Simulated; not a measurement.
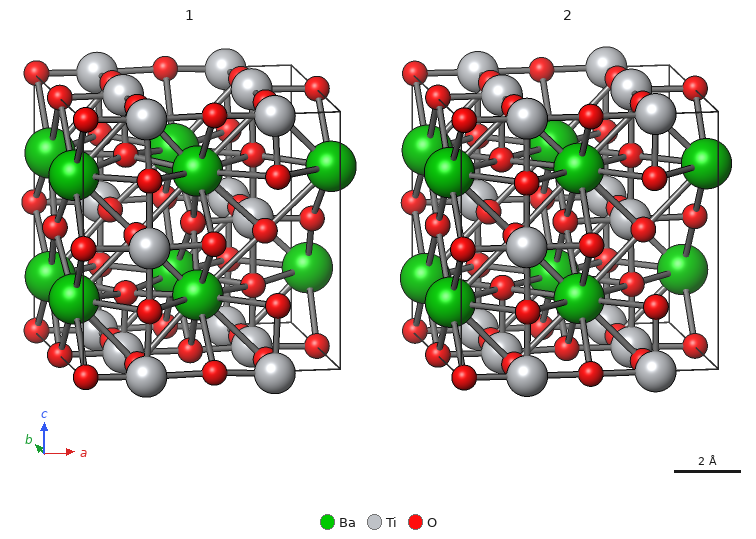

Two geometries of a defect cell of composition Ba$_{8}$Ti$_{7}$O$_{24}$ (cell charge −3), drawn at one scale. One is the start of a relaxation, the other its converged end. The picture is a ball-and-stick view of the cell of the calculation (origin shifted), seen slightly off an axis.

Level of theory: DFT, PBEsol, PAW, plane waves. Settings: plane-wave cutoff 420 eV; k-point mesh 1 × 1 × 1; mesh shifted by (0.25, 0.25, 0.25); collinear spin; atoms relaxed in a fixed cell; force threshold 0.03 eV/Å; at most 80 steps.

### Which of the two is the end point?

Structure 1 is the relaxed one. The atoms of the start lie slightly off their symmetric places, so part of the fall in energy undoes that. The largest move is that of an O atom, 0.19 Å roughly along [3 1 −1]. Largest moves by element: O 0.19 Å, Ba 0.15 Å, Ti 0.12 Å. The cell stays as it was. Among the contacts that change: Ba–Ti 3.451 → 3.675 Å, Ba–O 2.862 → 2.658 Å, Ba–O 2.758 → 2.938 Å, O–Ti 2.019 → 1.842 Å. Bond angles that change, for instance: Ba–O–Ti 89.4° → 98.9°, Ba–O–Ba 179.3° → 170.1°, Ba–O–Ti 89.6° → 98.6°. Over 8 geometry steps the energy falls by 2.962 eV per cell of the calculation. Largest force component: 3.4 eV/Å at the start, 0.021 eV/Å at the end.

Limits of the set-up: the periodic images lie only 7.9 Å apart, so the values are limited by the cell's size; the cell is charged, on a uniform background, and energies carry no finite-size correction.

Cost: the PBEsol relaxation behind this (39 atoms in its input) took 9.1 s (wall time) on one NVIDIA GB200 GPU, with 8 threads of Arm Neoverse V2. Launch command: `dft run in.yaml --threads 8 --pin off --max-ram 118750MiB --runs-dir r --events-out ev --progress --plain --backend cuda --devices 0, --max-vram 170GiB`. The host was shared, so the time is rough. The program was a development build.
